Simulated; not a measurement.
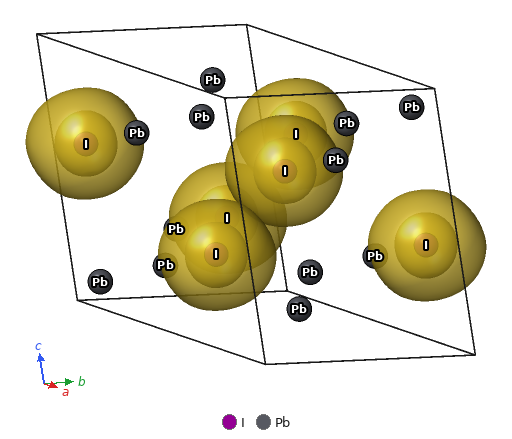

The picture shows: Pb2I. Isosurface of the electron localisation function at 0.65 (yellow), seen slightly off an axis. Only the valence region is drawn (cores and ρ < 0.01 e/Å³ removed).

Space group C2/m; built by placing these elements on a known structure type; not relaxed (largest force 0.7 eV/Å); computed pressure about −4 GPa in this cell.

Method: DFT, PAW plane waves, r2SCAN, spin-orbit.

In a PAW calculation such maps are meaningful between the atoms, not at the nuclei.

**Where are the electrons localised?**

At this value the surface marks out four regions wrapped around I (the valence shell of each), counted in one cell of 12 atoms. Any copies at cell faces, edges or corners count once.

Values along some short contacts:
Pb–Pb (3.93 Å): the ELF is about 0.30 at the midpoint; no localised pair shows between them. Pb–I (4.08 Å): the ELF peaks at about 0.75 in the valence shell of I, 1.3 Å from its nucleus, and drops to about 0.05 between the two atoms.

Run time: the run behind this (6 atoms in its input) took 7.4 min of wall time on 2 threads (processor not recorded). The command was `dft run input.yaml --threads 2 --pin off --max-ram 5120MiB --backend cpu --events-out ev --progress --plain --runs-dir out`. The program was a development build.
